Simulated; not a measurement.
Input

```
crystal:
  periodic: [false, false, false]
  atoms:
    - {symbol: Si, position_ang: [-1.169919, -0.034961, -1.329441]}
    - {symbol: Cl, position_ang: [1.708323, -1.723650, 0.616219]}
    - {symbol: H, position_ang: [-0.782156, -1.227056, -2.128611]}
    - {symbol: H, position_ang: [-2.441129, 0.507205, -1.883217]}
    - {symbol: H, position_ang: [-1.440560, -0.478062, 0.066691]}
    - {symbol: Si, position_ang: [0.803288, -0.875677, 2.256925]}
    - {symbol: C, position_ang: [0.170181, 1.268285, -1.366218]}
    - {symbol: H, position_ang: [1.723774, -1.015368, 3.408887]}
    - {symbol: H, position_ang: [-0.467027, -1.587738, 2.518033]}
    - {symbol: H, position_ang: [0.554599, 0.554817, 1.967504]}
    - {symbol: H, position_ang: [0.344089, 1.612384, -2.388208]}
    - {symbol: H, position_ang: [1.108281, 0.867170, -0.977499]}
    - {symbol: H, position_ang: [-0.111847, 2.132754, -0.761065]}
basis:
  gaussian: {orbitals: def2-TZVPP}
hamiltonian: {xc: pbe0, dispersion: d4}
output: {orbitals: {seedname: orbitals}}
```

Launched as:

```sh
dft run in.yaml --threads 8 --pin off --events-out ev --progress --plain --max-ram 19148MiB
```

The product side of a reaction path; geometry: PBE0-D4/def2-TZVP.

The calculation used RKS PBE0-D4/def2-TZVPP.

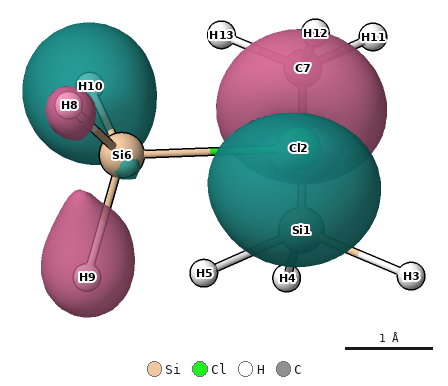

CH₆Si···ClH₃Si. The HOMO−1 at ±0.15 Å⁻³ᐟ² (teal and pink are the two phases), seen at an oblique angle.

Question: Where does this orbital lie, and at what energy?

Answer: By Hirshfeld shares it lies mainly on Cl2 (about 65 %), Si6 (about 15 %) and H10 (about 15 %). Its energy is −9.08 eV.

Run time: the PBE0-D4/def2-TZVPP run behind this (13 atoms in its input) needed 2.9 s (wall time) on 8 threads of Arm Neoverse V1. The host was shared, and the program was a development build.
